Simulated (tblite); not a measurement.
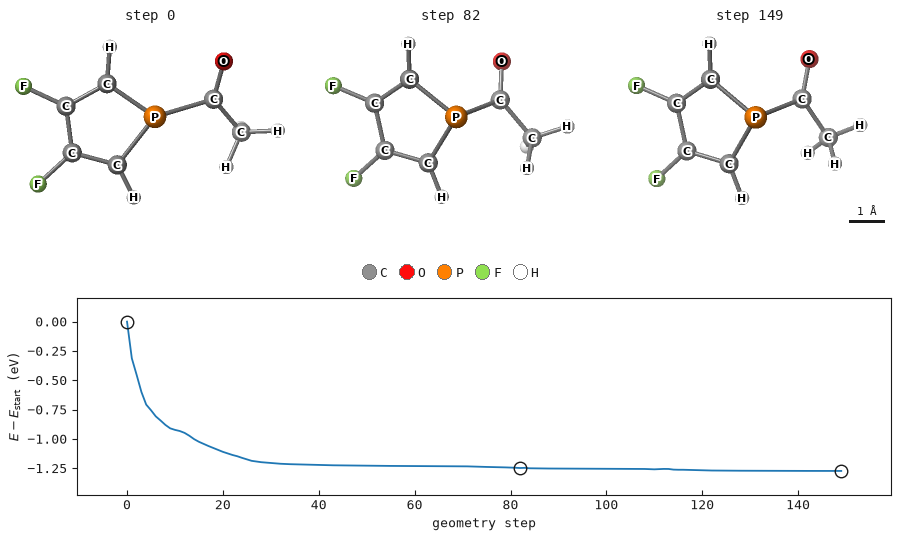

Frames of a relaxation of C₆H₅F₂OP, marked on the history of the run. A ball-and-stick model, seen face on.

Level of theory: GFN2-xTB geometry optimisation, gas phase in tblite 0.8.0. 

### Describe the path.

After 149 geometry steps the energy has fallen by 1.273 eV. The largest move after the best rigid fit is that of an H atom, 1.27 Å. By element the largest moves are H 1.27 Å, F 0.92 Å, P 0.72 Å, O 0.69 Å, C 0.51 Å. Near-neighbour distances that change, for instance: C–P 1.710 → 1.793 Å, C–C 1.373 → 1.443 Å, C–P 1.842 → 1.887 Å, C–C 1.452 → 1.494 Å. Bond angles that change, for instance: C–P–C 140.3° → 102.4°, C–P–C 126.0° → 100.5°, P–C–H 114.8° → 125.3°. Among other motions, torsion angles change about C–C by about 20°. Cost: 1.9 s on 1 thread of Arm Neoverse N1, on a shared host. From step 0 to 82: the O atom moves most (1.18 Å), energy −1.248 eV. From step 82 to 149: H atoms move most (0.62 Å), energy −0.025 eV.

| step | E − E(0), eV |
| --- | --- |
| 0 | 0.0000 |
| 1 | -0.3125 |
| 2 | -0.4532 |
| 3 | -0.5992 |
| 4 | -0.7072 |
| 5 | -0.7551 |
| 6 | -0.8076 |
| 7 | -0.8428 |
| 8 | -0.8801 |
| 9 | -0.9093 |
| 10 | -0.9226 |
| 17 | -1.0604 |
| 25 | -1.1738 |
| 32 | -1.2113 |
| 39 | -1.2214 |
| 47 | -1.2259 |
| 54 | -1.2295 |
| 61 | -1.2308 |
| 69 | -1.2323 |
| 76 | -1.2393 |
| 83 | -1.2462 |
| 90 | -1.2523 |
| 98 | -1.2532 |
| 105 | -1.2547 |
| 112 | -1.2553 |
| 120 | -1.2675 |
| 127 | -1.2706 |
| 134 | -1.2713 |
| 142 | -1.2724 |
| 149 | -1.2726 |
